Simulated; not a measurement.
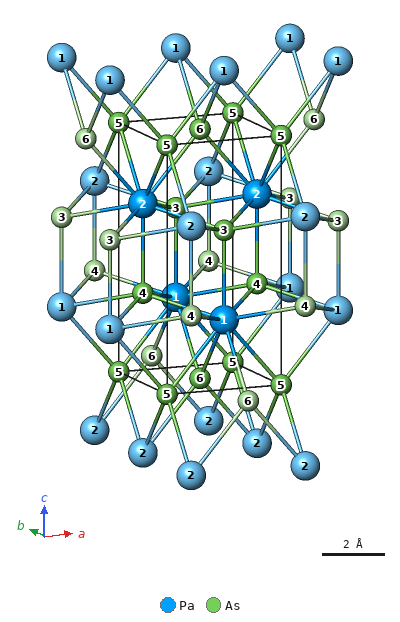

Figure 1. The structure as given in the input (ball-and-stick view of the cell of the calculation, seen slightly off an axis; neighbours outside the cell are drawn fainter; atoms are numbered from 1 in the order of the input).

**PaAs2: geometry relaxation (part 1 of 3)**

- system: PaAs2 (6 atoms in the cell)
- method: DFT RPBE+U, scalar-relativistic, plane waves, PAW, Ueff = 3 eV on Pa f, spin-polarised

It belongs to a series of runs on one base structure; here: volume 22.295 Å³/atom. Figures and captions count atoms from 1; the log counts them from 0 in places.

## Input file
```yaml
crystal:
  lattice:
    - [4.0244871268, 0.0, 0.0]
    - [0.0, 4.0244871268, 0.0]
    - [0.0, 0.0, 8.25907587]
  atoms:
    - { symbol: Pa, position: [0.5, 0.0, 0.2797398443], spin: 0.05 }
    - { symbol: Pa, position: [0.0, 0.5, 0.7202600661], spin: -0.05 }
    - { symbol: As, position: [0.5, 0.0, 0.6390735176] }
    - { symbol: As, position: [0.0, 0.5, 0.360927303] }
    - { symbol: As, position: [0.0, 0.0, -3.655e-07] }
    - { symbol: As, position: [0.5, 0.5, -3.655e-07] }
basis:
  ecutwfc: 420
  ecutrho_ratio: 4
kpoints:
  mp_grid: { grid: [6, 6, 4] }
hamiltonian:
  xc: rpbe
  hubbard:
    sites:
      - { species: Pa, l: f, u_eff: 3.0, starting_ns: start.occupation_matrices }
    ns_hold: { iters: 6 }
scf:
  occupations: { method: gaussian, width: 0.05 }
  lower_state_search: "off"
output:
  forces: true
  stress: true
  eigenvalues: true
  populations: true
magnetization:
  spin_polarized: true
relax:
  f_tol: 0.04
  max_steps: 40
  cell: { stress_tol: 0.4, fix: [volume] }
```

Hardware: 8 threads of Arm Neoverse V1, 24 GiB of memory available, shared host.

Launch command:
```bash
dft run input.yaml --threads 8 --pin off --max-ram 12288MiB --backend cpu --events-out ev --progress --plain --runs-dir out
```

## The program's output
```
Warning: crystal.symmetry: narrowed to the stabiliser of the occupation matrices — unitary ops 8 → 8, anti-unitary 8 → 0; lowered by the specified shells (site 0, l: f), (site 1, l: f); largest admitted image defect 1.9e-16, smallest excluded 1.6e-6 — at a rounding scale rather than a splitting's, so precision (not physics) most likely lowered the group: (i) a fixed point transcribed at too few decimals — re-emit the block at full precision (to 7 decimals or more, rounded to nearest) from a symmetrised source (a converged report's `n_mat` / `n_mat_spinor`) (of a frozen-density pass: in the run whose state it reads); (ii) an ideal-frame block (an integer orbital projector, an idealised texture) on a cell whose axes stand turned off the Cartesian frame, by the skew part of `crystal.lattice` components quoted to fewer than ~8 significant digits (a pasted vc-relax cell, a converted CIF) or by a rigid turn of the whole cell — no re-emission of the block helps: idealise the lattice (type its vectors, and each `position_ang` with them, on the ideal axes at full precision, or, with the positions in fractional coordinates, give it by lengths and angles where the standard orientation, in which the cell is then laid, is the block's frame; more digits alone cure only the first) (of a frozen-density pass: in the run whose state it reads); (iii) or the lowering is deliberate and this small, and then it is physics — the group the occupation matrices admit
Pa: projections on atomic orbitals take those of the free atom [Xe 4f14 5d10] 5f2 6s2 6p6 6d1 7s2, of charge +0.00 (hamiltonian.pseudopotentials.projection_atoms); the dataset's partial waves leave at most 6.5e-5 of an orbital's norm unspanned inside its sphere
As: projections on atomic orbitals take those of the free atom [Ar] 3d10 4s2 4p3, of charge +0.00 (hamiltonian.pseudopotentials.projection_atoms); the dataset's partial waves leave at most 1.7e-6 of an orbital's norm unspanned inside its sphere
hamiltonian.hubbard.sites[].starting_ns: atoms 0, 1 take their starting occupation matrices from start.occupation_matrices, whose run converged (SHA-256 )
band count auto-derived: 61, from the close of a first SCF at 52 (N_el = 86.0; filled up to band 43; 52 by the electrons, moments and atoms)
Engine: dft, aarch64-unknown-linux-gnu
Pseudopotentials: kind: paw
Pseudopotential: Pa, paw, valence charge 13, recommended cutoff 420 eV (normal), Pa.paw
Pseudopotential: As, paw, valence charge 15, recommended cutoff 420 eV (normal), As.paw
Functional definition: RPBE
  parameter kappa = 0.804
  parameter beta = 0.06672455060314922
  exchange = rpbe_x(kappa = kappa, mu = beta*pi^2/3)
  correlation = pbe_c(beta = beta)
Crystal: 6 atoms, lattice volume = 133.768 Å³
Basis set: ecut = 420 eV, 2619 PW (Γ), exchange–correlation on 54×54×120 points (8 copies of the dense FFT grid, shifted against one another)
Bands: 52, of which v1, the nominal top of the filled ones, is band 43 counted from 1 (42 counted from 0)
Symmetry: 8 space group operations
Space group: P4mm (ITA 99), of the structure as read, at distance tolerance 5.1e-5 Å
Magnetic group: BNS 129.413 (UNI 1073), of the structure as read, at distance tolerance 5.1e-5 Å
k-points: 30 of 144 (time reversal used)
Non-local potential: Pa, projectors of the file, l = 0: 3, l = 1: 2, l = 2: 2, l = 3: 3
Non-local potential: As, projectors of the file, l = 0: 2, l = 1: 2, l = 2: 3, l = 3: 1
PAW form: soft (Blöchl's): semilocal exchange-correlation on the pseudo side does not see the compensation charge
PAW frozen core: Pa, regenerated for the run's functional, and the local potential with it (the file was generated under x = pbe(κ = 0.804, μ = 0.2195149727645171), c = pbe(β = 0.06672455060314922))
PAW frozen core: As, regenerated for the run's functional, and the local potential with it (the file was generated under x = pbe(κ = 0.804, μ = 0.2195149727645171), c = pbe(β = 0.06672455060314922))
PAW one-centre angular grid: Pa, 590 points (default); XC on 64 Gauss nodes
PAW one-centre angular grid: As, 590 points (default); XC on 64 Gauss nodes
Initial density: superposition of atomic densities (chi_scale 0.1, normalization cell, long waves kept (reshape's long-wave potential 0.09 eV rms))
Starting moments: Σ|m| = 0.1 μB on 2 of 6 sites
Starting magnetic order: antiferromagnet; an inversion exchanges its spin sublattices: spin-degenerate at every k-point
Initial wavefunctions: pseudopotential atomic-orbital guess
Functional: x = rpbe, c = pbe(β = 0.06672455060314922)
SCF iter   1: F=—  HF=-46783.126269 eV  |F-HF|=—  |Δ(HF+E_count)|=         —  Δρ=2.55e-2 (↑2.55e-2 ↓2.55e-2)  dr2=5.93e0  dr2_m=4.08e-4  M=-0.000 μB ∫|m|=0.035 μB  β_m=0.30  ethr=3.10e-3  ⟨swp⟩=5.3  Hψ=10596  notcnv=0
preconditioner: auto → Kerker (q_TF=auto, 2.535 Å⁻¹)  [metal: Δε(μ)=0.037 eV  Ē_g=10.161 eV  σ=0.050 eV  W_gap=0.40  n_scr=38 (ndim 8)  ℏωp=20.8 eV  f_vac=0.000  D(μ)=2.32/eV (n_scr^D=16)]
spin=Collinear: Kerker preconditioning applied to the charge; magnetization (m = ρ↑ − ρ↓) channel mixes plain (no charge-response kernel on spin).
SCF iter   2: F=—  HF=-46782.585289 eV  |F-HF|=—  |Δ(HF+E_count)|=   5.41e-1  Δρ=1.78e-2 (↑1.78e-2 ↓1.78e-2)  dr2=3.43e0  dr2_m=2.08e-4  M=0.000 μB ∫|m|=0.032 μB  β_m=0.30  ethr=3.10e-3  ⟨swp⟩=2.9  Hψ=4210  notcnv=0  defer=156
SCF iter   3: F=—  HF=-46782.014984 eV  |F-HF|=—  |Δ(HF+E_count)|=   5.70e-1  Δρ=7.39e-3 (↑7.39e-3 ↓7.39e-3)  dr2=1.01e0  dr2_m=8.18e-5  M=0.000 μB ∫|m|=0.033 μB  β_m=0.30  ethr=3.10e-3  ⟨swp⟩=4.0  Hψ=5151  notcnv=0  defer=156
SCF iter   4: F=—  HF=-46782.043210 eV  |F-HF|=—  |Δ(HF+E_count)|=   2.82e-2  Δρ=1.08e-2 (↑1.08e-2 ↓1.08e-2)  dr2=1.02e0  dr2_m=9.94e-5  M=0.000 μB ∫|m|=0.022 μB  β_m=0.30  ethr=1.17e-3  ⟨swp⟩=3.6  Hψ=7018  notcnv=0  defer=124
SCF iter   5: F=—  HF=-46781.912497 eV  |F-HF|=—  |Δ(HF+E_count)|=   1.31e-1  Δρ=1.88e-3 (↑1.88e-3 ↓1.88e-3)  dr2=2.60e-2  dr2_m=3.49e-5  M=0.000 μB ∫|m|=0.024 μB  β_m=0.30  ethr=1.17e-3  ⟨swp⟩=3.6  Hψ=4980  notcnv=0  defer=124
SCF iter   6: F=—  HF=-46781.910972 eV  |F-HF|=—  |Δ(HF+E_count)|=   1.52e-3  Δρ=9.20e-4 (↑9.19e-4 ↓9.20e-4)  dr2=1.45e-2  dr2_m=2.37e-5  M=0.000 μB ∫|m|=0.021 μB  β_m=0.30  ethr=3.03e-5  ⟨swp⟩=2.6  Hψ=5020  notcnv=0  defer=128
SCF iter   7: F=—  HF=-46781.908974 eV  |F-HF|=—  |Δ(HF+E_count)|=   2.00e-3  Δρ=5.59e-4 (↑5.58e-4 ↓5.59e-4)  dr2=1.51e-3  dr2_m=1.81e-5  M=0.000 μB ∫|m|=0.019 μB  β_m=0.30  ethr=1.68e-5  ⟨swp⟩=2.4  Hψ=4076  notcnv=0  defer=128
Mixer restart at iter 7: flushing history
SCF iter   8: F=—  HF=-46781.909444 eV  |F-HF|=—  |Δ(HF+E_count)|=         —  Δρ=4.29e-4 (↑4.29e-4 ↓4.28e-4)  dr2=1.90e-3  dr2_m=7.96e-6  M=0.000 μB ∫|m|=0.019 μB  β_m=0.30  ethr=1.75e-6  ⟨swp⟩=2.2  Hψ=6038  notcnv=0  defer=128
SCF iter   9: F=—  HF=-46781.909120 eV  |F-HF|=—  |Δ(HF+E_count)|=   3.24e-4  Δρ=2.78e-4 (↑2.77e-4 ↓2.78e-4)  dr2=9.19e-4  dr2_m=3.49e-6  M=0.000 μB ∫|m|=0.019 μB  β_m=0.30  ethr=1.75e-6  ⟨swp⟩=2.4  Hψ=5463  notcnv=0  defer=128
SCF iter  10: F=—  HF=-46781.909150 eV  |F-HF|=—  |Δ(HF+E_count)|=   3.01e-5  Δρ=9.77e-5 (↑9.77e-5 ↓9.57e-5)  dr2=7.20e-5  dr2_m=1.45e-6  M=0.000 μB ∫|m|=0.019 μB  β_m=1.00  ethr=1.07e-6  ⟨swp⟩=2.1  Hψ=5471  notcnv=0  defer=128
SCF iter  11: F=—  HF=-46781.909127 eV  |F-HF|=—  |Δ(HF+E_count)|=   2.37e-5  Δρ=3.47e-5 (↑3.34e-5 ↓3.47e-5)  dr2=1.87e-5  dr2_m=4.31e-8  M=0.000 μB ∫|m|=0.018 μB  β_m=0.30  ethr=8.38e-8  ⟨swp⟩=2.0  Hψ=5687  notcnv=0  defer=128
SCF iter  12: F=—  HF=-46781.909129 eV  |F-HF|=—  |Δ(HF+E_count)|=   2.73e-6  Δρ=2.03e-5 (↑1.92e-5 ↓2.03e-5)  dr2=5.91e-6  dr2_m=5.21e-8  M=0.000 μB ∫|m|=0.018 μB  β_m=1.00  ethr=2.18e-8  ⟨swp⟩=2.4  Hψ=4935  notcnv=0  defer=128
SCF iter  13: F=—  HF=-46781.909129 eV  |F-HF|=—  |Δ(HF+E_count)|=   8.23e-7  Δρ=1.32e-5 (↑1.32e-5 ↓1.24e-5)  dr2=1.20e-6  dr2_m=6.22e-8  M=0.000 μB ∫|m|=0.019 μB  β_m=1.00  ethr=6.87e-9  ⟨swp⟩=2.0  Hψ=5460  notcnv=0  defer=128
SCF iter  14: F=—  HF=-46781.909131 eV  |F-HF|=—  |Δ(HF+E_count)|=   2.71e-6  Δρ=1.46e-5 (↑1.44e-5 ↓1.46e-5)  dr2=1.01e-6  dr2_m=9.02e-8  M=0.000 μB ∫|m|=0.019 μB  β_m=1.00  ethr=1.40e-9  ⟨swp⟩=2.2  Hψ=5489  notcnv=0  defer=128
SCF iter  15: F=—  HF=-46781.909132 eV  |F-HF|=—  |Δ(HF+E_count)|=   8.72e-7  Δρ=1.07e-5 (↑1.06e-5 ↓1.07e-5)  dr2=9.48e-8  dr2_m=1.11e-7  M=0.000 μB ∫|m|=0.020 μB  β_m=1.00  ethr=1.16e-10  ⟨swp⟩=10.0  Hψ=15600  notcnv=0
SCF iter  16: F=—  HF=-46781.909133 eV  |F-HF|=—  |Δ(HF+E_count)|=   9.42e-7  Δρ=1.09e-5 (↑1.09e-5 ↓1.07e-5)  dr2=9.65e-8  dr2_m=1.31e-7  M=0.000 μB ∫|m|=0.021 μB  β_m=1.00  ethr=1.10e-10  ⟨swp⟩=5.2  Hψ=10156  notcnv=0
SCF iter  17: F=—  HF=-46781.909134 eV  |F-HF|=—  |Δ(HF+E_count)|=   7.83e-7  Δρ=1.10e-5 (↑1.10e-5 ↓1.10e-5)  dr2=2.52e-9  dr2_m=1.47e-7  M=0.000 μB ∫|m|=0.022 μB  β_m=1.00  ethr=1.10e-10  ⟨swp⟩=5.4  Hψ=10793  notcnv=0
SCF iter  18: F=—  HF=-46781.909135 eV  |F-HF|=—  |Δ(HF+E_count)|=   6.94e-7  Δρ=1.16e-5 (↑1.16e-5 ↓1.16e-5)  dr2=7.11e-9  dr2_m=1.65e-7  M=0.000 μB ∫|m|=0.023 μB  β_m=1.00  ethr=2.93e-12  ⟨swp⟩=4.2  Hψ=9275  notcnv=0
SCF iter  19: F=—  HF=-46781.909135 eV  |F-HF|=—  |Δ(HF+E_count)|=   6.82e-7  Δρ=1.22e-5 (↑1.22e-5 ↓1.22e-5)  dr2=3.21e-9  dr2_m=1.83e-7  M=0.000 μB ∫|m|=0.024 μB  β_m=1.00  ethr=2.93e-12  ⟨swp⟩=5.0  Hψ=9988  notcnv=0
SCF iter  20: F=—  HF=-46781.909136 eV  |F-HF|=—  |Δ(HF+E_count)|=   7.07e-7  Δρ=1.29e-5 (↑1.29e-5 ↓1.29e-5)  dr2=1.06e-8  dr2_m=2.02e-7  M=0.000 μB ∫|m|=0.025 μB  β_m=1.00  ethr=2.93e-12  ⟨swp⟩=4.5  Hψ=9611  notcnv=0
SCF iter  21: F=—  HF=-46781.909137 eV  |F-HF|=—  |Δ(HF+E_count)|=   7.51e-7  Δρ=1.35e-5 (↑1.35e-5 ↓1.35e-5)  dr2=1.97e-9  dr2_m=2.24e-7  M=0.000 μB ∫|m|=0.027 μB  β_m=1.00  ethr=2.93e-12  ⟨swp⟩=5.3  Hψ=10108  notcnv=0
SCF iter  22: F=—  HF=-46781.909138 eV  |F-HF|=—  |Δ(HF+E_count)|=   8.13e-7  Δρ=1.42e-5 (↑1.42e-5 ↓1.42e-5)  dr2=1.91e-9  dr2_m=2.47e-7  M=0.000 μB ∫|m|=0.028 μB  β_m=1.00  ethr=2.29e-12  ⟨swp⟩=5.0  Hψ=9887  notcnv=0
SCF iter  23: F=—  HF=-46781.909138 eV  |F-HF|=—  |Δ(HF+E_count)|=   8.86e-7  Δρ=1.49e-5 (↑1.49e-5 ↓1.49e-5)  dr2=4.72e-9  dr2_m=2.72e-7  M=0.000 μB ∫|m|=0.029 μB  β_m=1.00  ethr=2.22e-12  ⟨swp⟩=5.0  Hψ=10147  notcnv=0
SCF iter  24: F=—  HF=-46781.909139 eV  |F-HF|=—  |Δ(HF+E_count)|=   9.69e-7  Δρ=1.56e-5 (↑1.56e-5 ↓1.56e-5)  dr2=6.01e-9  dr2_m=2.99e-7  M=0.000 μB ∫|m|=0.031 μB  β_m=1.00  ethr=2.22e-12  ⟨swp⟩=5.0  Hψ=10042  notcnv=0
SCF iter  25: F=—  HF=-46781.909141 eV  |F-HF|=—  |Δ(HF+E_count)|=   1.06e-6  Δρ=1.64e-5 (↑1.64e-5 ↓1.64e-5)  dr2=1.04e-8  dr2_m=3.29e-7  M=0.000 μB ∫|m|=0.032 μB  β_m=1.00  ethr=2.22e-12  ⟨swp⟩=5.2  Hψ=10193  notcnv=0
SCF iter  26: F=—  HF=-46781.909142 eV  |F-HF|=—  |Δ(HF+E_count)|=   1.16e-6  Δρ=1.72e-5 (↑1.72e-5 ↓1.72e-5)  dr2=1.31e-8  dr2_m=3.62e-7  M=0.000 μB ∫|m|=0.034 μB  β_m=1.00  ethr=2.22e-12  ⟨swp⟩=5.2  Hψ=10375  notcnv=0
SCF iter  27: F=—  HF=-46781.909143 eV  |F-HF|=—  |Δ(HF+E_count)|=   1.28e-6  Δρ=1.80e-5 (↑1.80e-5 ↓1.80e-5)  dr2=1.85e-8  dr2_m=3.97e-7  M=0.000 μB ∫|m|=0.035 μB  β_m=1.00  ethr=2.22e-12  ⟨swp⟩=5.1  Hψ=10222  notcnv=0
SCF iter  28: F=—  HF=-46781.909144 eV  |F-HF|=—  |Δ(HF+E_count)|=   1.40e-6  Δρ=1.90e-5 (↑1.90e-5 ↓1.89e-5)  dr2=3.01e-8  dr2_m=4.37e-7  M=0.000 μB ∫|m|=0.037 μB  β_m=1.00  ethr=2.22e-12  ⟨swp⟩=5.3  Hψ=10385  notcnv=0
SCF iter  29: F=—  HF=-46781.909146 eV  |F-HF|=—  |Δ(HF+E_count)|=   1.54e-6  Δρ=1.99e-5 (↑1.99e-5 ↓1.99e-5)  dr2=4.29e-8  dr2_m=4.79e-7  M=0.000 μB ∫|m|=0.039 μB  β_m=1.00  ethr=2.22e-12  ⟨swp⟩=5.4  Hψ=10425  notcnv=0
SCF iter  30: F=—  HF=-46781.909148 eV  |F-HF|=—  |Δ(HF+E_count)|=   1.69e-6  Δρ=2.08e-5 (↑2.08e-5 ↓2.08e-5)  dr2=4.69e-8  dr2_m=5.25e-7  M=0.000 μB ∫|m|=0.040 μB  β_m=0.30  ethr=2.22e-12  ⟨swp⟩=5.5  Hψ=10459  notcnv=0
Mixer restart at iter 30: flushing history
spin-set hold was let go at iteration 30 (at or past its limit, not by a criterion on the site moments or on the charge that they waited for): the magnetisation degrees of freedom join the quasi-Newton model from the next iteration; the mixer history was flushed
SCF iter  31: F=—  HF=-46781.909150 eV  |F-HF|=—  |Δ(HF+E_count)|=   1.99e-6  Δρ=3.20e-5 (↑3.20e-5 ↓3.20e-5)  dr2=3.28e-8  dr2_m=1.25e-6  M=0.000 μB ∫|m|=0.042 μB  β_m=0.65  ethr=2.22e-12  ⟨swp⟩=5.2  Hψ=9988  notcnv=0
SCF iter  32: F=—  HF=-46781.909153 eV  |F-HF|=—  |Δ(HF+E_count)|=   3.18e-6  Δρ=4.79e-5 (↑4.79e-5 ↓4.79e-5)  dr2=2.40e-8  dr2_m=2.81e-6  M=0.000 μB ∫|m|=0.044 μB  β_m=0.82  ethr=2.22e-12  ⟨swp⟩=5.9  Hψ=10465  notcnv=0
SCF iter  33: F=—  HF=-46781.909156 eV  |F-HF|=—  |Δ(HF+E_count)|=   2.84e-6  Δρ=5.61e-5 (↑5.60e-5 ↓5.61e-5)  dr2=2.38e-8  dr2_m=3.85e-6  M=0.000 μB ∫|m|=0.047 μB  β_m=0.10  ethr=2.22e-12  ⟨swp⟩=5.3  Hψ=10391  notcnv=0
SCF iter  34: F=—  HF=-46781.909148 eV  |F-HF|=—  |Δ(HF+E_count)|=   7.25e-6  Δρ=2.12e-5 (↑2.06e-5 ↓2.12e-5)  dr2=8.12e-8  dr2_m=5.26e-7  M=0.000 μB ∫|m|=0.041 μB  β_m=0.14  ethr=2.22e-12  ⟨swp⟩=6.5  Hψ=12891  notcnv=0
SCF iter  35: F=—  HF=-46781.909143 eV  |F-HF|=—  |Δ(HF+E_count)|=   4.95e-6  Δρ=1.83e-5 (↑1.45e-5 ↓1.83e-5)  dr2=1.47e-7  dr2_m=3.16e-7  M=0.000 μB ∫|m|=0.035 μB  β_m=0.98  ethr=2.22e-12  ⟨swp⟩=6.8  Hψ=13230  notcnv=0
SCF iter  36: F=—  HF=-46781.909132 eV  |F-HF|=—  |Δ(HF+E_count)|=   1.18e-5  Δρ=3.16e-5 (↑3.16e-5 ↓8.16e-6)  dr2=2.78e-6  dr2_m=4.49e-7  M=0.000 μB ∫|m|=0.015 μB  β_m=0.99  ethr=2.22e-12  ⟨swp⟩=5.4  Hψ=11133  notcnv=0
SCF iter  37: F=—  HF=-46781.909129 eV  |F-HF|=—  |Δ(HF+E_count)|=   2.28e-6  Δρ=1.26e-5 (↑6.05e-6 ↓1.26e-5)  dr2=2.56e-7  dr2_m=1.01e-7  M=-0.000 μB ∫|m|=0.007 μB  β_m=0.99  ethr=2.22e-12  ⟨swp⟩=4.6  Hψ=9028  notcnv=0
SCF iter  38: F=-46781.909129 eV  HF=-46781.909129 eV  |F-HF|=4.27e-8  |Δ(HF+E_count)|=   2.05e-7  Δρ=7.86e-6 (↑7.86e-6 ↓7.80e-6)  dr2=1.86e-8  dr2_m=7.44e-8  M=-0.000 μB ∫|m|=0.006 μB  ethr=2.22e-12  ⟨swp⟩=3.4  Hψ=12564  notcnv=0
SCF 1, on 52 bands, converged in 38 iterations: F = -46781.909129 eV; the run's SCF on all bands comes behind
  greatest PAW one-centre occupation: 0.999 electrons in one spin orbital (limit 2), on the As atom at site 5 (counted from 0), in its partial waves of l = 2
Bands: 61, of which v1, the nominal top of the filled ones, is band 43 counted from 1 (42 counted from 0)
Initial density: handed on by an earlier stage of this run
Starting moments: Σ|m| = 0.1 μB on 2 of 6 sites; this step starts from the density that it was given
iter 1 solved again at ethr=6.27e-8 eV; its pass at ethr=3.10e-3 eV (dr2=5.40e-5 eV) is discarded
```

Timing: the RPBE+U fixed-volume relaxation behind this (6 atoms in its input) needed 85 s of wall time on 8 threads of Arm Neoverse V1. The machine was shared, and the program was a development build.
